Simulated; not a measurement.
# Simulated STM of Ni(100)-c(2x2)-Te, hollow site

Wanted: filled- and empty-state images of Ni(100)-c(2x2)-Te, hollow site.

Program: an electronic-structure code. Level of theory: plane-wave DFT, PBE-D3(BJ), built-in PAW, in the first sound run; inputs show where later runs differ. Results are calculated unless marked as measured.

**1. Starting point**

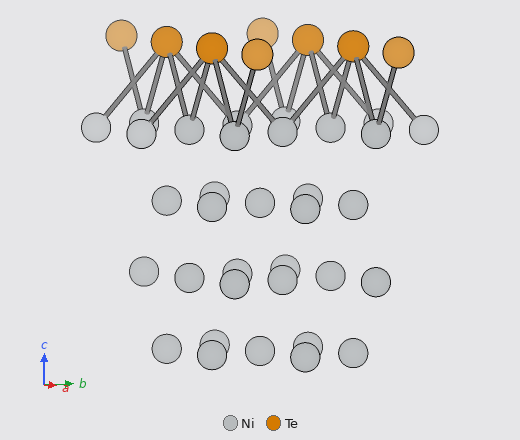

The starting structure, seen from the side, with the c axis up (nickel light grey, tellurium orange). 2×1×1 cells are drawn. Some periodic images of atoms are drawn too.

The cell holds 9 atoms: 8 Ni and 1 Te. Its edges and angles: a = 3.520 Å, b = 3.520 Å, c = 24.290 Å, α = 90.0°, β = 90.0°, γ = 90.0°. Vacuum lies along c.

**2. Relaxing the slab**

The structure is relaxed first, because levels and dipoles at a surface follow the positions of the outer atoms.

Contents of input.yaml:

```yaml
crystal:
  lattice:
    - [3.52, 0.0, 0.0]
    - [0.0, 3.52, 0.0]
    - [0.0, 0.0, 24.2903173879]
  atoms:
    - { symbol: Ni, position: [0.0, 0.5, 0.3499336737], spin: 0.7 }
    - { symbol: Ni, position: [0.5, 0.0, 0.3499336737], spin: 0.7 }
    - { symbol: Ni, position: [0.0, 0.0, 0.4223905285], spin: 0.7 }
    - { symbol: Ni, position: [0.5, 0.5, 0.4223905285], spin: 0.7 }
    - { symbol: Ni, position: [0.0, 0.5, 0.4948473833], spin: 0.7 }
    - { symbol: Ni, position: [0.5, 0.0, 0.4948473833], spin: 0.7 }
    - { symbol: Ni, position: [0.0, 0.0, 0.5673042381], spin: 0.7 }
    - { symbol: Ni, position: [0.5, 0.5, 0.5673042381], spin: 0.7 }
    - { symbol: Te, position: [0.5, 0.0, 0.6500663263] }
magnetization:
  spin_polarized: true
kpoints:
  mp_grid: { grid: [8, 8, 1] }
hamiltonian:
  xc: pbe
  dispersion: d3bj
scf:
  occupations: { method: fermi_dirac, width: 0.1 }
  convergence: { dr2_threshold: 1.0e-08 }
efield:
  axis: 3
  dipole_correction: true
  ramp_position: 0.97
  ramp_width: 0.06
relax:
  f_tol: 0.015
  max_steps: 90
  constraints: [{ sites: [0, 1, 2, 3] }]
output:
  write_potential: true
  write_density: true
  volumetric_format: npy
```

The run is started by

```
$ dft run input.yaml --threads 4 --pin off --max-ram 12288MiB --backend cpu --events-out ev --progress --plain --runs-dir out
```

Numbers of over 12 decimals in the logs are rounded to 6 here.

The log of the run:

```text
Engine: dft, aarch64-unknown-linux-gnu
Pseudopotentials: kind: paw
Pseudopotential: Ni, paw, valence charge 18, recommended cutoff 420 eV (normal), Ni.paw
Pseudopotential: Te, paw, valence charge 16, recommended cutoff 420 eV (normal), Te.paw
Functional definition: PBE
  parameter kappa = 0.804
  parameter beta = 0.066725
  exchange = pbe_x(kappa = kappa, mu = beta*pi^2/3)
  correlation = pbe_c(beta = beta)
Crystal: 9 atoms, lattice volume = 300.967 Å³
Basis set: ecut = 420 eV, 5885 PW (Γ), exchange–correlation on 48×48×360 points (8 copies of the dense FFT grid, shifted against one another)
Bands: 100, of which v1, the nominal top of the filled ones, is band 80 counted from 1 (79 counted from 0)
Symmetry: 8 space group operations
k-points: 15 of 64
Non-local potential: Ni, projectors of the file, l = 0: 3, l = 1: 2, l = 2: 3, l = 3: 1
Non-local potential: Te, projectors of the file, l = 0: 2, l = 1: 2, l = 2: 2, l = 3: 2
PAW form: soft (Blöchl's): semilocal exchange-correlation on the pseudo side does not see the compensation charge
PAW one-centre angular grid: Ni, 590 points (default); XC on 64 Gauss nodes
PAW one-centre angular grid: Te, 590 points (default); XC on 64 Gauss nodes
Initial density: superposition of atomic densities (neutral atoms: chi_scale 0, normalization atom)
Starting moments: Σ|m| = 5.6 μB on 8 of 9 sites
Initial wavefunctions: pseudopotential atomic-orbital guess
Functional: x = pbe(κ = 0.804, μ = 0.219515), c = pbe(β = 0.066725)
SCF iter   1: F=—  HF=-53691.311438 eV  |F-HF|=—  |Δ(HF+E_count)|=         —  Δρ=1.82e-2 (↑1.55e-2 ↓1.82e-2)  dr2=3.24e1  dr2_m=2.15e-1  M=5.299 μB ∫|m|=5.669 μB  β_m=1.00  ethr=3.10e-3  p=0.000 e·Å  D=3.39e-6 V/Å  ΔV_dip=-0.00 eV  dr2_dipole=7.38e0  V_vac-E_F(+/−)=6.80/6.80 eV  ⟨swp⟩=9.7  Hψ=14924  notcnv=0  defer=110
Mixer restart at iter 1: flushing history
efield: sawtooth ramp at fractional position 0.9700 (set: `efield.ramp_position`, or a place that a band, a saddle search or an elastic batch's reference lends), width 0.0600; the density the first Hamiltonian is built on has a dipole p = 0.000 e·Å; the dipole correction subtracts the counter field D = 3.39e-6 V/Å, which shifts the + side's vacuum level by -0.00 eV against the − side's; the planar-averaged density in the ramp window peaks in size at 2.2e-5 e/Å³
preconditioner: auto → LDOS  [metal: Δε(μ)=0.005 eV  Ē_g=7.394 eV  σ=0.100 eV  W_gap=0.01  n_scr=70 (ndim 8)  ℏωp=19.8 eV  f_vac=0.571  D(μ)=15.05/eV (n_scr^D=150)]
spin=Collinear: LDOS preconditioning applied to the charge; magnetization (m = ρ↑ − ρ↓) channel mixes plain (no charge-response kernel on spin).
SCF iter   2: F=—  HF=-53692.316234 eV  |F-HF|=—  |Δ(HF+E_count)|=    1.00e0  Δρ=1.78e-2 (↑1.78e-2 ↓1.43e-2)  dr2=9.15e0  dr2_m=1.62e-2  M=5.318 μB ∫|m|=5.883 μB  β_m=0.34  ethr=3.10e-3  p=0.034 e·Å  D=2.02e-2 V/Å  ΔV_dip=-0.49 eV  dr2_dipole=2.36e0  V_vac-E_F(+/−)=5.52/6.01 eV  ⟨swp⟩=2.8  Hψ=4991  notcnv=0  defer=198
density mixer auto → msr1: a metal under ldos (density of states about μ 3.16 of a free-electron gas's, 70 screened modes)
SCF iter   3: F=—  HF=-53696.606648 eV  |F-HF|=—  |Δ(HF+E_count)|=    4.29e0  Δρ=4.43e-3 (↑3.55e-3 ↓4.43e-3)  dr2=8.66e-1  dr2_m=4.55e-3  M=5.399 μB ∫|m|=6.045 μB  β_m=0.36  ethr=3.10e-3  p=0.060 e·Å  D=3.59e-2 V/Å  ΔV_dip=-0.87 eV  dr2_dipole=2.82e-1  V_vac-E_F(+/−)=4.58/5.45 eV  ⟨swp⟩=2.7  Hψ=4817  notcnv=0  defer=198
SCF iter   4: F=—  HF=-53698.487643 eV  |F-HF|=—  |Δ(HF+E_count)|=    1.88e0  Δρ=4.69e-3 (↑3.03e-3 ↓4.69e-3)  dr2=1.22e-1  dr2_m=5.87e-3  M=5.394 μB ∫|m|=6.093 μB  β_m=0.68  ethr=5.41e-4  p=0.074 e·Å  D=4.43e-2 V/Å  ΔV_dip=-1.08 eV  dr2_dipole=3.58e-3  V_vac-E_F(+/−)=4.13/5.21 eV  ⟨swp⟩=2.9  Hψ=3666  notcnv=0  defer=197
SCF iter   5: F=—  HF=-53699.414824 eV  |F-HF|=—  |Δ(HF+E_count)|=         —  Δρ=6.53e-3 (↑3.32e-3 ↓6.53e-3)  dr2=9.03e-2  dr2_m=4.19e-2  M=5.174 μB ∫|m|=5.845 μB  β_m=0.68  ethr=7.64e-5  p=0.052 e·Å  D=3.11e-2 V/Å  ΔV_dip=-0.76 eV  dr2_dipole=4.50e-5  V_vac-E_F(+/−)=4.24/4.99 eV  ⟨swp⟩=2.5  Hψ=5691  notcnv=0  defer=196
SCF iter   6: F=—  HF=-53699.490176 eV  |F-HF|=—  |Δ(HF+E_count)|=   7.54e-2  Δρ=4.06e-3 (↑1.63e-3 ↓4.06e-3)  dr2=3.34e-2  dr2_m=1.74e-2  M=5.027 μB ∫|m|=5.676 μB  β_m=0.84  ethr=5.64e-5  p=0.053 e·Å  D=3.17e-2 V/Å  ΔV_dip=-0.77 eV  dr2_dipole=4.12e-4  V_vac-E_F(+/−)=4.25/5.02 eV  ⟨swp⟩=2.0  Hψ=4743  notcnv=0  defer=218
SCF iter   7: F=—  HF=-53699.506118 eV  |F-HF|=—  |Δ(HF+E_count)|=   1.59e-2  Δρ=3.70e-3 (↑2.47e-3 ↓3.70e-3)  dr2=6.41e-2  dr2_m=2.42e-3  M=5.024 μB ∫|m|=5.667 μB  β_m=0.69  ethr=2.08e-5  p=0.046 e·Å  D=2.80e-2 V/Å  ΔV_dip=-0.68 eV  dr2_dipole=1.33e-3  V_vac-E_F(+/−)=4.22/4.90 eV  ⟨swp⟩=2.7  Hψ=5679  notcnv=0  defer=218
SCF iter   8: F=—  HF=-53699.488830 eV  |F-HF|=—  |Δ(HF+E_count)|=   1.73e-2  Δρ=9.07e-4 (↑5.78e-4 ↓9.07e-4)  dr2=4.08e-3  dr2_m=1.41e-4  M=4.988 μB ∫|m|=5.623 μB  β_m=0.60  ethr=2.08e-5  p=0.050 e·Å  D=3.03e-2 V/Å  ΔV_dip=-0.74 eV  dr2_dipole=2.44e-4  V_vac-E_F(+/−)=4.19/4.93 eV  ⟨swp⟩=2.3  Hψ=5727  notcnv=0  defer=220
SCF iter   9: F=—  HF=-53699.487831 eV  |F-HF|=—  |Δ(HF+E_count)|=   9.99e-4  Δρ=3.78e-4 (↑1.63e-4 ↓3.78e-4)  dr2=4.55e-4  dr2_m=7.61e-5  M=4.997 μB ∫|m|=5.632 μB  β_m=0.50  ethr=2.55e-6  p=0.050 e·Å  D=3.00e-2 V/Å  ΔV_dip=-0.73 eV  dr2_dipole=7.72e-6  V_vac-E_F(+/−)=4.19/4.92 eV  ⟨swp⟩=3.4  Hψ=5756  notcnv=0  defer=220
SCF iter  10: F=—  HF=-53699.487749 eV  |F-HF|=—  |Δ(HF+E_count)|=   8.23e-5  Δρ=1.27e-4 (↑8.91e-5 ↓1.27e-4)  dr2=2.90e-5  dr2_m=2.68e-5  M=4.998 μB ∫|m|=5.633 μB  β_m=0.75  ethr=2.84e-7  p=0.050 e·Å  D=2.99e-2 V/Å  ΔV_dip=-0.73 eV  dr2_dipole=2.85e-6  V_vac-E_F(+/−)=4.20/4.92 eV  ⟨swp⟩=2.0  Hψ=4247  notcnv=0  defer=220
SCF iter  11: F=—  HF=-53699.487776 eV  |F-HF|=—  |Δ(HF+E_count)|=   2.70e-5  Δρ=9.92e-5 (↑5.35e-5 ↓9.92e-5)  dr2=4.23e-5  dr2_m=3.57e-6  M=4.999 μB ∫|m|=5.632 μB  β_m=0.63  ethr=1.81e-8  p=0.050 e·Å  D=2.98e-2 V/Å  ΔV_dip=-0.72 eV  dr2_dipole=1.30e-9  V_vac-E_F(+/−)=4.20/4.92 eV  ⟨swp⟩=2.3  Hψ=5341  notcnv=0  defer=220
SCF iter  12: F=—  HF=-53699.487766 eV  |F-HF|=—  |Δ(HF+E_count)|=   9.93e-6  Δρ=4.53e-5 (↑2.31e-5 ↓4.53e-5)  dr2=5.57e-6  dr2_m=1.28e-6  M=4.998 μB ∫|m|=5.630 μB  β_m=0.55  ethr=1.81e-8  p=0.050 e·Å  D=2.98e-2 V/Å  ΔV_dip=-0.72 eV  dr2_dipole=7.39e-9  V_vac-E_F(+/−)=4.20/4.92 eV  ⟨swp⟩=2.0  Hψ=4434  notcnv=0  defer=220
[...]
spin=Collinear: LDOS preconditioning applied to the charge; magnetization (m = ρ↑ − ρ↓) channel mixes plain (no charge-response kernel on spin).
SCF iter   2: F=—  HF=-53699.692479 eV  |F-HF|=—  |Δ(HF+E_count)|=   2.05e-4  Δρ=4.87e-5 (↑4.87e-5 ↓4.77e-5)  dr2=7.62e-6  dr2_m=2.31e-7  M=4.552 μB ∫|m|=5.134 μB  β_m=0.32  ethr=4.46e-8  p=0.055 e·Å  D=3.30e-2 V/Å  ΔV_dip=-0.80 eV  dr2_dipole=3.88e-11  V_vac-E_F(+/−)=4.12/4.92 eV  ⟨swp⟩=2.0  Hψ=4603  notcnv=0  defer=221
density mixer auto → msr1: a metal under ldos (density of states about μ 3.01 of a free-electron gas's, 70 screened modes)
SCF iter   3: F=—  HF=-53699.692480 eV  |F-HF|=—  |Δ(HF+E_count)|=   1.18e-6  Δρ=3.35e-5 (↑3.35e-5 ↓2.91e-5)  dr2=4.33e-6  dr2_m=2.44e-7  M=4.552 μB ∫|m|=5.134 μB  β_m=0.46  ethr=4.76e-9  p=0.055 e·Å  D=3.30e-2 V/Å  ΔV_dip=-0.80 eV  dr2_dipole=1.96e-7  V_vac-E_F(+/−)=4.12/4.92 eV  ⟨swp⟩=2.0  Hψ=4341  notcnv=0  defer=221
SCF iter   4: F=—  HF=-53699.692481 eV  |F-HF|=—  |Δ(HF+E_count)|=   1.31e-6  Δρ=1.98e-5 (↑1.98e-5 ↓1.36e-5)  dr2=2.26e-6  dr2_m=1.63e-7  M=4.552 μB ∫|m|=5.134 μB  β_m=0.64  ethr=2.71e-9  p=0.055 e·Å  D=3.30e-2 V/Å  ΔV_dip=-0.80 eV  dr2_dipole=3.11e-7  V_vac-E_F(+/−)=4.12/4.92 eV  ⟨swp⟩=1.1  Hψ=3082  notcnv=0  defer=221
SCF iter   5: F=—  HF=-53699.692482 eV  |F-HF|=—  |Δ(HF+E_count)|=   1.01e-6  Δρ=1.11e-5 (↑1.11e-5 ↓9.10e-6)  dr2=4.26e-7  dr2_m=1.24e-7  M=4.551 μB ∫|m|=5.134 μB  β_m=0.64  ethr=1.41e-9  p=0.055 e·Å  D=3.30e-2 V/Å  ΔV_dip=-0.80 eV  dr2_dipole=2.51e-8  V_vac-E_F(+/−)=4.12/4.92 eV  ⟨swp⟩=2.0  Hψ=4281  notcnv=0  defer=221
SCF iter   6: F=—  HF=-53699.692483 eV  |F-HF|=—  |Δ(HF+E_count)|=   2.90e-7  Δρ=7.56e-6 (↑7.56e-6 ↓4.77e-6)  dr2=1.86e-7  dr2_m=4.02e-8  M=4.551 μB ∫|m|=5.134 μB  β_m=0.62  ethr=2.66e-10  p=0.055 e·Å  D=3.30e-2 V/Å  ΔV_dip=-0.80 eV  dr2_dipole=5.44e-9  V_vac-E_F(+/−)=4.12/4.92 eV  ⟨swp⟩=2.2  Hψ=5234  notcnv=0  defer=221
SCF iter   7: F=—  HF=-53699.692483 eV  |F-HF|=—  |Δ(HF+E_count)|=   3.82e-8  Δρ=3.35e-6 (↑2.17e-6 ↓3.35e-6)  dr2=5.10e-8  dr2_m=4.79e-9  M=4.551 μB ∫|m|=5.134 μB  β_m=0.55  ethr=1.16e-10  p=0.055 e·Å  D=3.30e-2 V/Å  ΔV_dip=-0.80 eV  dr2_dipole=1.08e-9  V_vac-E_F(+/−)=4.12/4.92 eV  ⟨swp⟩=2.9  Hψ=5882  notcnv=0  defer=221
SCF iter   8: F=—  HF=-53699.692483 eV  |F-HF|=—  |Δ(HF+E_count)|=   1.35e-8  Δρ=1.24e-6 (↑1.24e-6 ↓1.10e-6)  dr2=7.60e-9  dr2_m=1.10e-9  M=4.551 μB ∫|m|=5.134 μB  β_m=0.49  ethr=3.19e-11  p=0.055 e·Å  D=3.30e-2 V/Å  ΔV_dip=-0.80 eV  dr2_dipole=3.26e-10  V_vac-E_F(+/−)=4.12/4.92 eV  ⟨swp⟩=3.4  Hψ=6467  notcnv=0  defer=221
SCF iter   9: F=—  HF=-53699.692483 eV  |F-HF|=—  |Δ(HF+E_count)|=   2.65e-9  Δρ=9.54e-7 (↑4.79e-7 ↓9.54e-7)  dr2=1.49e-8  dr2_m=2.06e-10  M=4.551 μB ∫|m|=5.134 μB  β_m=0.67  ethr=4.75e-12  p=0.055 e·Å  D=3.30e-2 V/Å  ΔV_dip=-0.80 eV  dr2_dipole=3.39e-9  V_vac-E_F(+/−)=4.12/4.92 eV  ⟨swp⟩=2.0  Hψ=4222  notcnv=0  defer=221
SCF iter  10: F=-53699.692483 eV  HF=-53699.692483 eV  |F-HF|=8.05e-9  |Δ(HF+E_count)|=   6.88e-9  Δρ=6.38e-7 (↑2.88e-7 ↓6.38e-7)  dr2=7.40e-9  dr2_m=9.92e-11  M=4.551 μB ∫|m|=5.134 μB  ethr=4.75e-12  p=0.055 e·Å  D=3.30e-2 V/Å  ΔV_dip=-0.80 eV  dr2_dipole=1.83e-9  V_vac-E_F(+/−)=4.12/4.92 eV  ⟨swp⟩=6.4  Hψ=16382  notcnv=0
SCF 5 converged in 10 iterations: F = -53699.692483 eV  dr2 = 7.40e-9
relax step   5: F+E_penalty+E_count = -53699.69248276 eV  Δ(F+E_penalty+E_count) = -5.764e-5 eV  max|allowed force component| = 4.003e-3 eV/Å  Δτ_max = 0.0037 Å  (10 SCF iters, accepted)
NSCF: frozen V_eff on 15 k-points
the band table was solved once a step of the walk had ended and its energy, with any forces and stress, was formed, with the checks that follow a solve (15800 applications of the Hamiltonian). They found nothing against the state; the energy, forces and stress were not computed again (output.eigenvalues in the input reference)
WARN: The output density's exchange-correlation potential varies sharply where the density is thin. Do not read a vacuum level from v_tot or v_xc, or from such a field of the output density. On a cell that repeats whose density bears no net charge and no dipole along the vacuum's axis use v_es (v_loc + v_h of the components); under efield.dipole_correction with no amplitude use v_es + v_field, which holds any externa [...]
SCF converged after 10 iterations
Magnetization: 4.5512 μB (82.2756 up, 77.7244 down)
Absolute magnetization: 5.1389 μB (∫|ρ↑−ρ↓|, with the PAW one-centre terms)
Spin contamination: 0.0764 ħ² per cell (⟨S²⟩ above its minimum at these occupations)
Per-site moments (μB) at R_I (Å): [(0.754783, 1.026719), (0.787274, 1.026719), (0.682186, 1.013644), (0.682186, 1.013644), (0.700858, 1.013644), (0.512521, 1.020192), (0.320190, 1.020192), (0.320190, 1.020192), (0.010168, 1.034422)]
Free energy (F): -53699.692483 eV
Harris-Foulkes:  -53699.692483 eV  (|F-HF|=8.05e-9)
Internal energy: -53699.231402 eV  (E = F + TS)
E sigma→0 (E₀):  -53699.461942 eV
Entropy (-TS):   -0.461081 eV (-51.231 meV/atom)
Fermi energy:    3.573539 eV
Dipole field:    D = 0.032983 V/Å  (p = 0.054858 e·Å, saw-weighted, corrected)
Work function:   Φ+ = 4.1196 eV   Φ− = 4.9207 eV
Levels:          The Fermi level and band energies are counted from a zero that moves with the ramp; work functions are not
--- Per-component energies (eV) ---
  E_band       = -4714.072578
  E_kinetic    = 2439.256033
  E_local      = -372964.867206  (includes V_loc(G=0)·N_el)
  E_nonlocal   = 4786.687026
  E_hartree    = 183298.288808
  E_xc         = -799.506978
  E_vxc        = -974.540506  (∫ρ·V_xc dr)
  E_paw        = -17710.370055  (= ΣΔE_a)
  E_vpaw       = -4600.271857  (= ΣTr[D̂ρ^β])
  E_aug_tail   = 0.004111  (compensation charges beyond the density's cutoff)
  E_efield     = 0.000905  (sawtooth field / dipole correction)
  E_vefield    = 3.085920  (∫n·V_field dr)
  E_ewald      = 147254.604794
  E_disp       = -3.328839  (pairwise vdW)
  E_smearing   = -0.461081  (= −TS)
  E_closure    = -0.000000  (closes the sum)
  Σ components = -53699.692483   (vs F -53699.692483, Δ=0.00e0)
--- Forces (eV/Å), atoms counted from 1 ---
  atom   1  Ni     0.00000000     0.00000000     0.41511775
  atom   2  Ni     0.00000000     0.00000000     0.37715329
  atom   3  Ni    -0.00000000     0.00000000    -0.39600737
  atom   4  Ni    -0.00000000     0.00000000    -0.39600737
  atom   5  Ni     0.00000000     0.00000000     0.00400313
  atom   6  Ni     0.00000000     0.00000000     0.00074496
  atom   7  Ni    -0.00000000     0.00000000    -0.00217869
  atom   8  Ni     0.00000000     0.00000000    -0.00217869
  atom   9  Te     0.00000000     0.00000000    -0.00062847
  max |Σ_I F_I| component: 1.85e-5 eV/Å
--- Band table (eV; the first three rows and the last of 30) ---
  k-point 0 ↑: bands = [... 76 lower, 3.0013, 3.0325, 3.1274, 3.1440, 3.3134, 3.3700, 4.2347, 4.2347, ... 16 higher]
  k-point 1 ↑: bands = [... 76 lower, 2.9664, 2.9999, 3.0389, 3.1615, 3.2353, 3.3492, 3.6141, 4.4702, ... 16 higher]
  k-point 2 ↑: bands = [... 76 lower, 2.7898, 2.8808, 2.8878, 2.9823, 3.0397, 3.0729, 4.1398, 4.4859, ... 16 higher]
  k-point 14 ↓: bands = [... 76 lower, 3.5920, 3.6413, 3.7348, 3.7348, 3.7973, 4.1549, 4.3258, 4.3258, ... 16 higher]
--- Relaxed structure (5 steps of the walk, 5 accepted, 0 SCFs on fresh bases) ---
  F+E_penalty+E_count = -53699.69248276 eV   max|allowed force component| = 4.003e-3 eV/Å
  atoms:
    - { symbol: Ni, position: [0.0, 0.5, 0.3499336737] }
    - { symbol: Ni, position: [0.5, 0.0, 0.3499336737] }
    - { symbol: Ni, position: [0.0, 0.0, 0.4223905285] }
    - { symbol: Ni, position: [0.5, 0.5, 0.4223905285] }
    - { symbol: Ni, position: [0, 0.5, 0.492990] }
    - { symbol: Ni, position: [0.5, 0.0, 0.493952] }
    - { symbol: Ni, position: [0, 0.0, 0.565484] }
    - { symbol: Ni, position: [0.5, 0.5, 0.565484] }
    - { symbol: Te, position: [0.5, 0.0, 0.639024] }
```

Run time: 2.4 min. Hardware: 4 threads of Arm Neoverse V2, shared host; peak memory 1.3 GiB; 9.3 min of CPU time.

Step by step:

| step | energy less that of the first step (eV) | largest force component (eV/Å) |
| --- | --- | --- |
| 1 | 0.0000 | 1.5215 |
| 2 | -0.1931 | 0.2807 |
| 3 | -0.2021 | 0.1255 |
| 4 | -0.2047 | 0.0274 |
| 5 | -0.2047 | 0.0040 |

The run keeps the 8 symmetry operations that it works with, so distortions that break them were not tested.

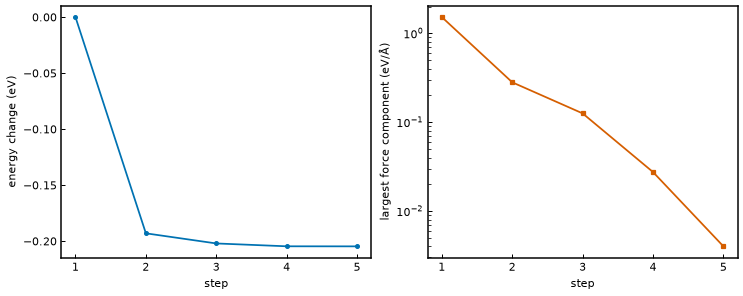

Energy and largest force along the relaxation.

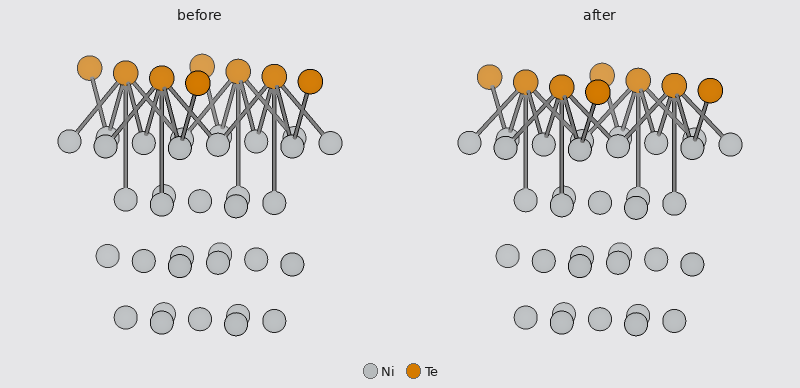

The structure before and after the relaxation, drawn at the same scale.

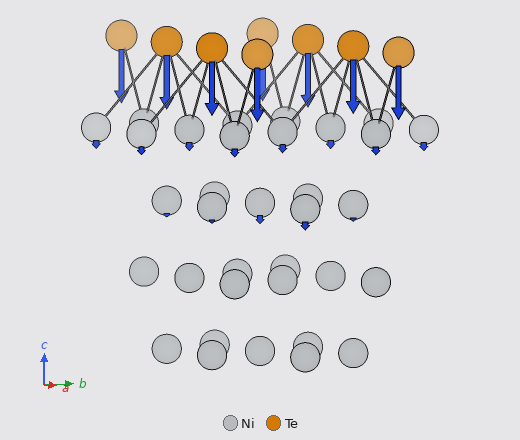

Displacements in the relaxation, exaggerated; the longest in the cell stands for 0.27 Å. 2×1×1 cells are drawn. Some periodic images of atoms are drawn too.

The atoms that moved most (Å):

| atom | dx | dy | dz | length |
| --- | --- | --- | --- | --- |
| Te9 | 0.000 | 0.000 | -0.268 | 0.268 |
| Ni5 | 0.000 | 0.000 | -0.045 | 0.045 |
| Ni8 | 0.000 | 0.000 | -0.044 | 0.044 |
| Ni7 | 0.000 | 0.000 | -0.044 | 0.044 |
| Ni6 | 0.000 | 0.000 | -0.022 | 0.022 |

Numbers from this step:

| Quantity | Value |
| --- | --- |
| energy at zero smearing | -53699.4619 eV |
| total moment | 4.551 μB |
| work function, upper face | 4.120 eV |
| work function, lower face | 4.921 eV |
| dipole along the normal | 0.05486 e·Å |
| step between the vacuum levels | -0.8012 eV |

Site moment by atom:

| atom | site moment (μB) |
| --- | --- |
| Ni1 | 0.755 |
| Ni2 | 0.787 |
| Ni3 | 0.682 |
| Ni4 | 0.682 |
| Ni5 | 0.701 |
| Ni6 | 0.513 |
| Ni7 | 0.320 |
| Ni8 | 0.320 |
| Te9 | 0.010 |

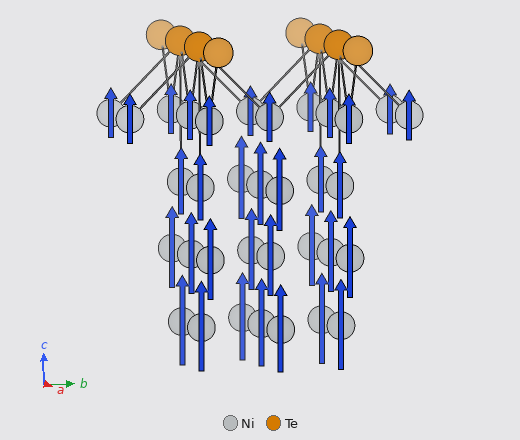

Site moment as arrows, the longest 0.787 μB. Up and down stand for the sign. Arrows give size and sign along the axis of quantisation, drawn up and down the page. Each arrow also spans its atom, so small moments look longer than they are. 2×1×1 cells are drawn. Some periodic images of atoms are drawn too.

The relaxation took 5 steps and lowered the energy by 0.20 eV; the largest force on the free atoms ends at 0.0040 eV/Å.

The work function of the upper face is 4.12 eV.

(Continued in part 2 of 3.)

[Logs are printed without paths, hosts, clocks, repeated set-up lines and the standing remarks that a program may print on its own settings, such as how far it seeks lower states.]

[Hosts, paths, dates, database ids (printed as entryN), source tags and the programs' standing remarks are cut or masked in the printed files.]
